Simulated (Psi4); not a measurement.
# Run report: AgCl, single-point calculation

- system: AgCl, multiplicity 3, SMILES [Cl][Ag]
- method: DSD-PBEP86/def2-TZVPP, UKS, core potentials def2 (Psi4 1.11)

The geometry is that of the parent species in another charge or spin state. The geometry comes from this level: PBE0-D4/def2-TZVP.

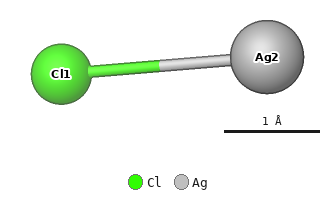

Fig. 1: The structure (ball-and-stick view, seen at a tilt; atoms are numbered from 1 in the order of the input). Sticks mark near contacts. Bond lengths as drawn: Ag–Cl 2.29 Å.

Input (run.py)
```python
import psi4

psi4.set_memory('1600 MB')
psi4.set_num_threads(1)
psi4.set_output_file('psi4.out', False)

with open('agcl.xyz') as f:
    atoms = ''.join(f.readlines()[2:])
molecule = psi4.geometry('0 3\n' + atoms + 'symmetry c1\nno_reorient\nno_com')

options = {'basis': 'def2-TZVPP', 'reference': 'uks', 'puream': True, 'e_convergence': 1e-09, 'd_convergence': 1e-08, 'scf_type': 'pk', 'dft_radial_points': 99, 'dft_spherical_points': 590, 'num_frozen_docc': 5, 'maxiter': 100}
psi4.set_options(options)

energy_value, wavefunction = psi4.energy("dsd-pbep86", return_wfn=True)
print('E =', round(energy_value, 9))
for k, v in sorted(psi4.core.scalar_variables().items()):
    print(f'{k:45s} {v:18.10f}')
```

File agcl.xyz
```
2
AgCl
Cl     0.987600    -0.377500     0.491000
Ag    -0.958100     0.317400    -0.487000
```

Hardware: 1 thread of Intel Xeon @ 2.50GHz (Skylake/Cascade Lake), 12 GiB of memory available, shared host.

Command:
```bash
python run.py
```

Output
```
Psi4 1.11 release

   => Loading Basis Set <=

    Name: DEF2-TZVPP
    Role: ORBITAL
    Keyword: BASIS

    !!!  WARNING: ECP capability is in beta. Please check occupations closely.  !!!

         ---------------------------------------------------------
                                   SCF
                              UKS Reference
                        1 Threads,   1525 MiB Core
         ---------------------------------------------------------

  ==> Geometry <==

    Molecular point group: c1
    Full point group: C1

    Geometry (in Angstrom), charge = 0, multiplicity = 3:

       Center              X                  Y                   Z               Mass
    ------------   -----------------  -----------------  -----------------  -----------------
         CL           0.987600000000    -0.377500000000     0.491000000000    34.968852682000
         AG          -0.958100000000     0.317400000000    -0.487000000000   106.905091600000

  Running in c1 symmetry.

  Rotational constants: A =    254.48060  B =      0.09277  C =      0.09274 [cm^-1]
  Rotational constants: A = 7629136.54350  B =   2781.19376  C =   2780.18025 [MHz]
  Nuclear repulsion =   74.774855593953035

  Charge       = 0
  Multiplicity = 3
  Electrons    = 36
  Nalpha       = 19
  Nbeta        = 17

  ==> Algorithm <==

  SCF Algorithm Type is PK.
  DIIS enabled.
  MOM disabled.
  Fractional occupation disabled.
  Guess Type is SAD.
  Energy threshold   = 1.00e-09
  Density threshold  = 1.00e-08
  Integral threshold = 1.00e-12

  ==> Primary Basis <==

  Basis Set: DEF2-TZVPP
    Blend: DEF2-TZVPP
    Number of shells: 30
    Number of basis functions: 98
    Number of Cartesian functions: 119
    Spherical Harmonics?: true
    Max angular momentum: 4

  Core potential: DEF2-TZVPP
    Number of shells: 4
    Number of ECP primitives: 14
    Number of ECP core electrons: 28
    Max angular momentum: 3

  ==> DFT Potential <==

   => LibXC <=

    Version 7.1.2

   => Composite Functional: DSD-PBEP86 <=

    DSD-PBEP86 SCS Double Hybrid XC Functional (not dispersion corrected)

    Deriv               =              1
    GGA                 =           TRUE
    Meta                =          FALSE

    Exchange Hybrid     =           TRUE
    MP2 Hybrid          =           TRUE

   => Exchange Functionals <=

    0.2800     XC_GGA_X_PBE

   => Exact (HF) Exchange <=

    0.7200               HF

   => Correlation Functionals <=

    0.4400     XC_GGA_C_P86

   => MP2 Correlation <=

    MP2 SCS Hybrid      =           TRUE
    MP2 OS Alpha        =       0.510000
    MP2 SS Alpha        =       0.360000

   => LibXC Density Thresholds  <==

    XC_GGA_C_P86:  1.00E-15
    XC_GGA_X_PBE:  1.00E-15

   => Molecular Quadrature <=

    Radial Scheme          =       TREUTLER
    Pruning Scheme         =           NONE
    Nuclear Scheme         =       TREUTLER

    Blocking Scheme        =         OCTREE
    BS radius alpha        =              1
    Pruning alpha          =              1
    Radial Points          =             99
    Spherical Points       =            590
    Total Points           =         109746
    Total Blocks           =            913
    Max Points             =            256
    Max Functions          =             97
    Weights Tolerance      =       1.00E-15

  ==> Integral Setup <==

  Using in-core PK algorithm.
   Calculation information:
      Number of atoms:                   2
      Number of AO shells:              30
      Number of primitives:             50
      Number of atomic orbitals:       119
      Number of basis functions:        98

      Integral cutoff                 1.00e-12
      Number of threads:                 1

  Performing in-core PK
  Using 23537052 doubles for integral storage.
  We computed 100276 shell quartets total.
  Whereas there are 108345 unique shell quartets.

  ==> DiskJK: Disk-Based J/K Matrices <==

    J tasked:                  Yes
    K tasked:                  Yes
    wK tasked:                  No
    Memory [MiB]:              915
    Schwarz Cutoff:          1E-12

  Cached 100.0% of DFT collocation blocks in 0.224 [GiB].

  Minimum eigenvalue in the overlap matrix is 1.1899915298E-02.
  Reciprocal condition number of the overlap matrix is 3.2183629686E-03.
    Using symmetric orthogonalization.

  ==> Pre-Iterations <==

  SCF Guess: Superposition of Atomic Densities via on-the-fly atomic UHF (no occupation information).

   -------------------------
    Irrep   Nso     Nmo
   -------------------------
     A         98      98
   -------------------------
    Total      98      98
   -------------------------

  ==> Iterations <==

                        Total Energy        Delta E     RMS |[F,P]|

   @UKS iter SAD:  -605.86349052858941   -6.05863e+02   0.00000e+00
   @UKS iter   1:  -606.18338715280140   -3.19897e-01   3.36889e-03 ADIIS/DIIS
   @UKS iter   2:  -606.19250867323581   -9.12152e-03   3.49355e-03 ADIIS/DIIS
   @UKS iter   3:  -606.23010724819119   -3.75986e-02   4.08229e-04 ADIIS/DIIS
   @UKS iter   4:  -606.23121090074505   -1.10365e-03   1.52251e-04 ADIIS/DIIS
   @UKS iter   5:  -606.23157656803642   -3.65667e-04   8.08048e-05 DIIS
   @UKS iter   6:  -606.23165835453290   -8.17865e-05   4.84792e-05 DIIS
   @UKS iter   7:  -606.23171000733737   -5.16528e-05   4.07603e-05 DIIS
   @UKS iter   8:  -606.23178388291888   -7.38756e-05   3.06032e-05 DIIS
   @UKS iter   9:  -606.23183711974252   -5.32368e-05   1.08870e-05 DIIS
   @UKS iter  10:  -606.23184226465810   -5.14492e-06   3.23333e-06 DIIS
   @UKS iter  11:  -606.23184275987410   -4.95216e-07   1.69786e-06 DIIS
   @UKS iter  12:  -606.23184294062969   -1.80756e-07   1.37159e-06 DIIS
   @UKS iter  13:  -606.23184311851992   -1.77890e-07   1.19797e-06 DIIS
   @UKS iter  14:  -606.23184345661286   -3.38093e-07   8.87261e-07 DIIS
   @UKS iter  15:  -606.23184368171292   -2.25100e-07   5.44525e-07 DIIS
   @UKS iter  16:  -606.23184374472362   -6.30107e-08   3.09821e-07 DIIS
   @UKS iter  17:  -606.23184375633139   -1.16078e-08   2.29104e-07 DIIS
   @UKS iter  18:  -606.23184376077302   -4.44163e-09   1.43766e-07 DIIS
   @UKS iter  19:  -606.23184376274730   -1.97429e-09   5.07408e-08 DIIS
   @UKS iter  20:  -606.23184376291613   -1.68825e-10   2.39877e-08 DIIS
   @UKS iter  21:  -606.23184376294103   -2.48974e-11   1.51956e-08 DIIS
   @UKS iter  22:  -606.23184376294989   -8.86757e-12   9.07023e-09 DIIS
  Energy and wave function converged.

  ==> Post-Iterations <==

   Electrons on quadrature grid:
      Nalpha   =   19.0000000043 ; deviation = 4.270e-09
      Nbeta    =   16.9999999919 ; deviation = -8.094e-09
      Ntotal   =   35.9999999962 ; deviation = -3.823e-09

   @Spin Contamination Metric:   1.365942388E-02
   @S^2 Expected:                2.000000000E+00
   @S^2 Observed:                2.013659424E+00
   @S   Expected:                1.000000000E+00
   @S   Observed:                1.000000000E+00

    Orbital Energies [Eh]
    ---------------------

    Alpha Occupied:

       1A   -103.688208     2A    -10.191746     3A     -7.765828
       4A     -7.751554     5A     -7.751554     6A     -4.258150
       7A     -2.779133     8A     -2.745406     9A     -2.745405
      10A     -1.012488    11A     -0.615504    12A     -0.572120
      13A     -0.572120    14A     -0.556721    15A     -0.556721
      16A     -0.470603    17A     -0.425565    18A     -0.425565
      19A     -0.245745

    Alpha Virtual:

      20A      0.017092    21A      0.017092    22A      0.068683
      23A      0.123243    24A      0.219777    25A      0.219777
      26A      0.277742    27A      0.369225    28A      0.430121
      29A      0.430121    30A      0.431563    31A      0.431563
      32A      0.463717    33A      0.463717    34A      0.572380
      35A      0.572380    36A      0.595947    37A      0.637912
      38A      0.690732    39A      0.690732    40A      1.072257
      41A      1.603225    42A      1.632711    43A      1.632711
      44A      1.682190    45A      1.682190    46A      1.686369
      47A      1.686369    48A      1.729570    49A      1.729570
      50A      1.804164    51A      1.943719    52A      1.943719
      53A      2.021135    54A      2.021135    55A      2.061436
      56A      2.129560    57A      2.143601    58A      2.156149
      59A      2.156149    60A      2.184986    61A      2.184986
      62A      2.271180    63A      2.271180    64A      2.287958
      65A      2.287958    66A      2.413277    67A      2.413277
      68A      2.449231    69A      2.449232    70A      2.451357
      71A      3.085839    72A      5.111225    73A      5.111225
      74A      5.111641    75A      5.111641    76A      5.153956
      77A      5.153957    78A      5.334846    79A      5.792269
      80A      5.792269    81A      5.793436    82A      5.793436
      83A      5.798456    84A      5.798456    85A      5.802734
      86A      5.802734    87A      5.831882    88A      8.417406
      89A      8.417410    90A      8.465525    91A      8.465525
      92A      8.573423    93A     11.187816    94A     11.187816
      95A     11.320649    96A     25.124128    97A     33.581681
      98A    110.967472

    Beta Occupied:

       1A   -103.682096     2A    -10.186100     3A     -7.748553
       4A     -7.748553     5A     -7.742485     6A     -4.221418
       7A     -2.724173     8A     -2.724173     9A     -2.703062
      10A     -0.961830    11A     -0.559793    12A     -0.559793
      13A     -0.534051    14A     -0.534051    15A     -0.468347
      16A     -0.414875    17A     -0.414875

    Beta Virtual:

      18A     -0.147432    19A     -0.022248    20A      0.046300
      21A      0.046300    22A      0.086267    23A      0.160177
      24A      0.250393    25A      0.250393    26A      0.319431
      27A      0.407149    28A      0.447782    29A      0.447782
      30A      0.458253    31A      0.458253    32A      0.475905
      33A      0.475905    34A      0.577637    35A      0.577637
      36A      0.630190    37A      0.684472    38A      0.720969
      39A      0.720969    40A      1.087369    41A      1.634855
      42A      1.658283    43A      1.658283    44A      1.692188
      45A      1.692188    46A      1.708425    47A      1.708425
      48A      1.756270    49A      1.756270    50A      1.844302
      51A      1.945925    52A      1.945925    53A      2.042416
      54A      2.042416    55A      2.098303    56A      2.171862
      57A      2.178922    58A      2.178922    59A      2.182204
      60A      2.202163    61A      2.202163    62A      2.288169
      63A      2.288169    64A      2.289735    65A      2.289735
      66A      2.426061    67A      2.426061    68A      2.464032
      69A      2.464032    70A      2.486988    71A      3.118420
      72A      5.116364    73A      5.116364    74A      5.122127
      75A      5.122127    76A      5.187487    77A      5.187487
      78A      5.383682    79A      5.805618    80A      5.805618
      81A      5.807467    82A      5.807467    83A      5.811910
      84A      5.811910    85A      5.819595    86A      5.819595
      87A      5.863064    88A      8.418209    89A      8.418214
      90A      8.473152    91A      8.473152    92A      8.583465
      93A     11.190861    94A     11.190861    95A     11.343806
      96A     25.132295    97A     33.590131    98A    110.969051

    Final Occupation by Irrep:
              A
    DOCC [    17 ]
    SOCC [     2 ]
    NA   [    19 ]
    NB   [    17 ]

  @UKS Final Energy:  -606.23184376294989

   => Energetics <=

    Nuclear Repulsion Energy =             74.7748555939530348
    One-Electron Energy =               -1044.4139747609801816
    Two-Electron Energy =                 375.5077073886674839
    DFT Exchange-Correlation Energy =     -12.1004319845902764
    Empirical Dispersion Energy =           0.0000000000000000
    VV10 Nonlocal Energy =                  0.0000000000000000
    Total Energy =                       -606.2318437629500067

  UHF NO Occupations:
  HONO-2 :   17  A 1.9950126
  HONO-1 :   18  A 1.0000000
  HONO-0 :   19  A 1.0000000
  LUNO+0 :   20  A 0.0049874
  LUNO+1 :   21  A 0.0006045
  LUNO+2 :   22  A 0.0003932
  LUNO+3 :   23  A 0.0003932

Computation Completed

Properties will be evaluated at   0.000000,   0.000000,   0.000000 [a0]

Properties computed using the SCF density matrix

 Multipole Moments:

 ------------------------------------------------------------------------------------
     Multipole            Electronic (a.u.)      Nuclear  (a.u.)        Total (a.u.)
 ------------------------------------------------------------------------------------

 L = 1.  Multiply by 2.5417464519 to convert [e a0] to [Debye]
 Dipole X            :          2.4684137           -2.6733955           -0.2049818
 Dipole Y            :          0.8043429           -0.7311350            0.0732079
 Dipole Z            :          1.6090581           -1.7120919           -0.1030338
 Magnitude           :                                                    0.2408171

 ------------------------------------------------------------------------------------

	total time  =         21 seconds =       0.35 minutes

   => Loading Basis Set <=

    Name: (DEF2-TZVPP AUX)
    Role: RIFIT
    Keyword: DF_BASIS_MP2

	 --------------------------------------------------------
	                          DF-MP2
	      2nd-Order Density-Fitted Moller-Plesset Theory
	              UMP2 Wavefunction,   1 Threads

	 --------------------------------------------------------

	 --------------------------------------------------------
	                 NBF =    98, NAUX =   299
	 --------------------------------------------------------
	   CLASS    FOCC     OCC    AOCC    AVIR     VIR    FVIR
	   ALPHA       5      19      14      79      79       0
	    BETA       5      17      12      81      81       0
	 --------------------------------------------------------

	-----------------------------------------------------------
	 ==================> DF-MP2 Energies <====================
	-----------------------------------------------------------
	 Reference Energy          =    -606.2318437629498931 [Eh]
	 Singles Energy            =      -0.0000000000000000 [Eh]
	 Same-Spin Energy          =      -0.2951656347608014 [Eh]
	 Opposite-Spin Energy      =      -0.6298389324131562 [Eh]
	 Correlation Energy        =      -0.9250045671739576 [Eh]
	 Total Energy              =    -607.1568483301238075 [Eh]
	-----------------------------------------------------------
	 ================> DF-SCS-MP2 Energies <==================
	-----------------------------------------------------------
	 SCS Same-Spin Scale       =       0.3600000000000000 [-]
	 SCS Opposite-Spin Scale   =       0.5100000000000000 [-]
	 SCS Same-Spin Energy      =      -0.1062596285138885 [Eh]
	 SCS Opposite-Spin Energy  =      -0.3212178555307097 [Eh]
	 SCS Correlation Energy    =      -0.8541952638160546 [Eh]
	 SCS Total Energy          =    -607.0860390267660023 [Eh]
	-----------------------------------------------------------

    DSD-PBEP86 Energy Summary
    -------------------------
    DFT Reference Energy                  =  -606.2318437629498931
    Scaled MP2 Correlation                =    -0.4274774840445982
    @Final double-hybrid DFT total energy =  -606.6593212469945229

	total time  =          0 seconds =       0.00 minutes
```

Standard output
```
E = -606.659321247
CURRENT ENERGY                                   -606.6593212470
CURRENT REFERENCE ENERGY                         -606.2318437629
DD SOLVATION ENERGY                                 0.0000000000
DFT FUNCTIONAL TOTAL ENERGY                      -606.2318437630
DFT TOTAL ENERGY                                 -606.6593212470
DFT VV10 ENERGY                                     0.0000000000
DFT XC ENERGY                                     -12.1004319846
DOUBLE-HYBRID CORRECTION ENERGY                    -0.4274774840
DSD-PBEP86 DOUBLE-HYBRID CORRECTION ENERGY         -0.4274774840
DSD-PBEP86 TOTAL ENERGY                          -606.6593212470
GRID ELECTRONS ALPHA                               19.0000000043
GRID ELECTRONS BETA                                16.9999999919
GRID ELECTRONS TOTAL                               35.9999999962
NUCLEAR REPULSION ENERGY                           74.7748555940
ONE-ELECTRON ENERGY                             -1044.4139747610
PCM POLARIZATION ENERGY                             0.0000000000
PE ENERGY                                           0.0000000000
SCF ITERATION ENERGY                             -606.2318437629
SCF ITERATIONS                                     22.0000000000
SCF TOTAL ENERGY                                 -606.2318437629
TWO-ELECTRON ENERGY                               375.5077073887
XC GRID RADIAL POINTS                              99.0000000000
XC GRID SPHERICAL POINTS                          590.0000000000
XC GRID TOTAL POINTS                           109746.0000000000
```

Results in brief

```csv
quantity,value
outcome,converged
total energy,−606.659321 hartree
SCF energy,−606.231844 hartree
basis functions,98
⟨S²⟩,2.014
wall time,24 s
peak memory,0.65 GiB
```
